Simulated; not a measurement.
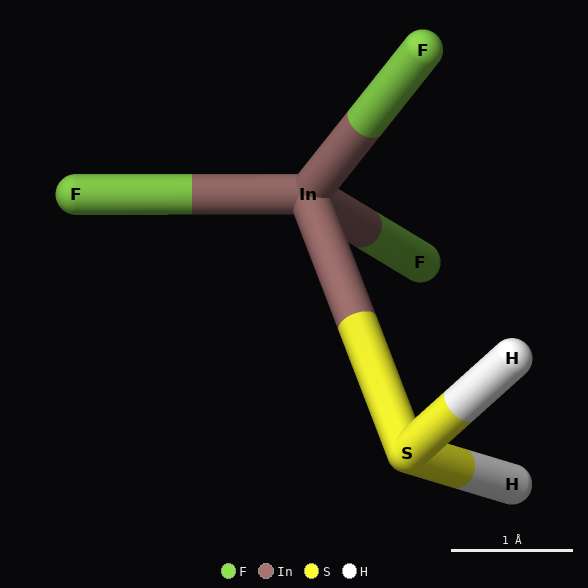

The structure as it stands in the input.

Input:

```yaml
crystal:
  periodic: [false, false, false]
  atoms:
    - {symbol: F, position_ang: [1.283224, -1.699945, 1.638177]}
    - {symbol: In, position_ang: [0.094480, -1.048966, 0.259978]}
    - {symbol: F, position_ang: [-1.805489, -0.884044, 0.648785]}
    - {symbol: F, position_ang: [0.591996, -1.277599, -1.607484]}
    - {symbol: S, position_ang: [0.390070, 1.607414, 0.120012]}
    - {symbol: H, position_ang: [-0.951673, 1.729828, 0.116368]}
    - {symbol: H, position_ang: [0.458590, 1.505312, -1.221633]}
basis:
  gaussian: {orbitals: def2-SVP}
hamiltonian: {xc: {name: r2SCAN}, dispersion: d3bj}
md: {timestep: 1 fs, n_steps: 50, ensemble: nvt_nose_hoover, temperature: 1000, initial_velocities: maxwell_boltzmann, seed: 516}
```

It was started with:

```sh
dft run in.yaml --threads 4 --pin off --events-out ev --progress --plain --max-ram 10444MiB
```

What the program printed (its end):

```
mean field -24182.24691422 eV, -888.6811827818 hartree, gradient 1.4e-5 eV, S^2 0.000000; 1 other end points of the search recorded, 0 dependent functions left out
the calculation of the forces begins
reference -24182.24693143 eV, -888.6811834143 hartree; 33, 33 occupied and 63, 63 virtual orbitals, 1081 factors
md step    50: t =    50.00 fs  T =   404.2 K  F+E_penalty+E_count = -24182.28383327 eV  E_kin = 0.261252 eV  conserved = -24182.04304657 eV  (29 SCF iters, 3 dispersion substeps)
Total energy: -24182.28385048 eV, -888.6825401644 hartree
Atom 0 at     1.515747    -1.449300     1.519529 Å, force    -0.312489    -0.250917     0.085480 eV/Å
Atom 1 at     0.081294    -1.127984     0.229171 Å, force    -0.824987     1.169173    -0.155934 eV/Å
Atom 2 at    -1.805894    -0.328194     0.558785 Å, force     0.926731    -1.323924    -0.100269 eV/Å
Atom 3 at     0.713246    -1.529923    -1.589076 Å, force    -0.318407    -0.115550     0.235227 eV/Å
Atom 4 at     0.237181     1.552591     0.327789 Å, force     0.101556     0.780643     0.119371 eV/Å
Atom 5 at    -1.132115     1.602048     0.343401 Å, force     0.409376    -0.200580    -0.057855 eV/Å
Atom 6 at     0.343620     1.932594    -0.962448 Å, force     0.018221    -0.058845    -0.126019 eV/Å
Dipole moment:    -0.287871     0.528795    -0.097369 e Å
```

Self-consistency was reached.

The run behind this (7 atoms in its input) took 1.7 min on 4 threads of Arm Neoverse V1. The host was shared with other jobs. The program was a development build.
